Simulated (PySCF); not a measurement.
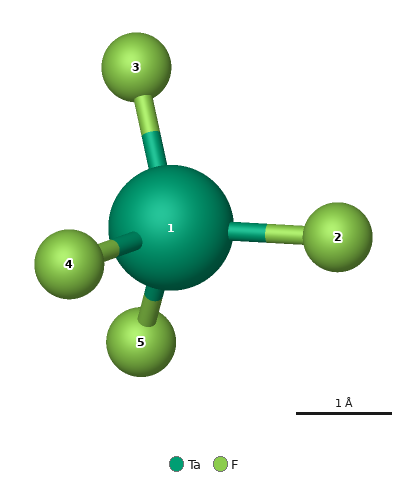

**Figure 1.** The input geometry (ball-and-stick view, seen at a tilt; atoms are numbered from 1 in the order of the input). Sticks mark near contacts. Bond lengths as drawn: F–Ta 1.83 Å.

# Single-point calculation of TaF₄ (charge +1)

TaF₄, charge +1, computed with RKS BP86, Ta def2-SVP with ECP60, F def2-SVP; non-relativistic Hamiltonian with a scalar-relativistic core potential; density fitting (PySCF 2.14.0).

It belongs to a series of runs on one base structure; here: guess = smeared.

Input file
```python
mol = gto.M(atom='''
Ta     0.00000    -0.00000    -0.00000
F      1.05544     1.05544     1.05544
F     -1.05544    -1.05544     1.05544
F      1.05544    -1.05544    -1.05544
F     -1.05544     1.05544    -1.05544''',
    basis={'Ta': 'def2-SVP', 'F': 'def2-SVP'},
    ecp={'Ta': 'def2-SVP'},
    charge=1, spin=0)
mf = dft.RKS(mol, xc='B88,P86')
mf.grids.atom_grid = (50, 194)  # f atoms: at least (60, 302), unpruned
mf = mf.density_fit()  # Ta def2-universal-JKFIT, F def2-universal-JKFIT
mf.conv_tol = 1e-08; mf.max_cycle = 55
mf.kernel(dm0)
```

The script is an equivalent of the set-up of the self-consistent field. The run itself was carried out by a driver, which started from the orbitals of the step before it where there was one and computed the further properties.

Run on 2 threads of Arm Neoverse V1, 24 GiB of memory available, shared host.

Launched with:
```bash
OMP_NUM_THREADS=2 python <driver script>
```

Output
```
init E= -456.120147511873
  HOMO = -0.646328264903557  LUMO = -0.380433943014328  gap/eV = 7.23535
cycle= 1 E= -456.145920476801  delta_E= -0.0258  |g|= 0.0431  |ddm|= 0.0689
  HOMO = -0.642754950100115  LUMO = -0.389332003929358  gap/eV = 6.89599
cycle= 2 E= -456.142479930381  delta_E= 0.00344  |g|= 0.142  |ddm|= 0.131
  HOMO = -0.646508465550221  LUMO = -0.384566173592749  gap/eV = 7.12781
cycle= 3 E= -456.146312076033  delta_E= -0.00383  |g|= 0.00501  |ddm|= 0.0925
  HOMO = -0.646000228618924  LUMO = -0.383576122301064  gap/eV = 7.14092
cycle= 4 E= -456.146318601068  delta_E= -6.53e-06  |g|= 0.000398  |ddm|= 0.00579
  HOMO = -0.6460243690558  LUMO = -0.383580128734654  gap/eV = 7.14147
cycle= 5 E= -456.146318626481  delta_E= -2.54e-08  |g|= 5.78e-05  |ddm|= 0.000211
  HOMO = -0.646026442686648  LUMO = -0.383578918005659  gap/eV = 7.14156
cycle= 6 E= -456.146318627093  delta_E= -6.12e-10  |g|= 3.2e-06  |ddm|= 3.49e-05
  HOMO = -0.646026741192742  LUMO = -0.38357833002632  gap/eV = 7.14159
Extra cycle  E= -456.146318627074  delta_E= 1.92e-11  |g|= 1.03e-05  |ddm|= 9.31e-06
converged SCF energy = -456.146318627074
```

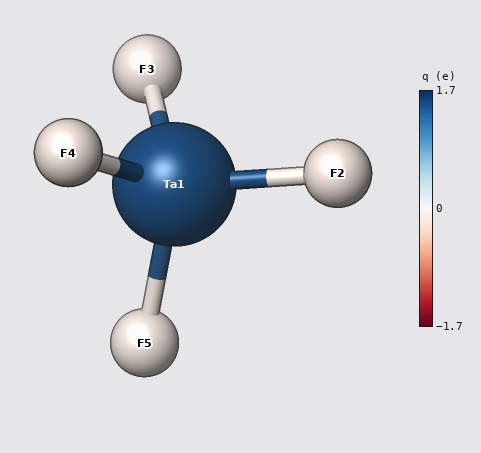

**Figure 2.** Mulliken charges, as the colour of each atom (ball-and-stick view, seen at a tilt; atoms are numbered from 1 in the order of the input; Mulliken charges depend strongly on the basis). By element: Ta +1.57 and F −0.14 e.

Summary

- outcome: converged
- total energy: −456.146319 hartree
- HOMO: −17.58 eV
- LUMO: −10.44 eV
- largest force (length of the vector): 0.001 eV/Å
- wall time: 2.5 s (CPU time 4.9 s)
- peak memory: 1.7 GiB

Settings noted for this run: guess = smeared.
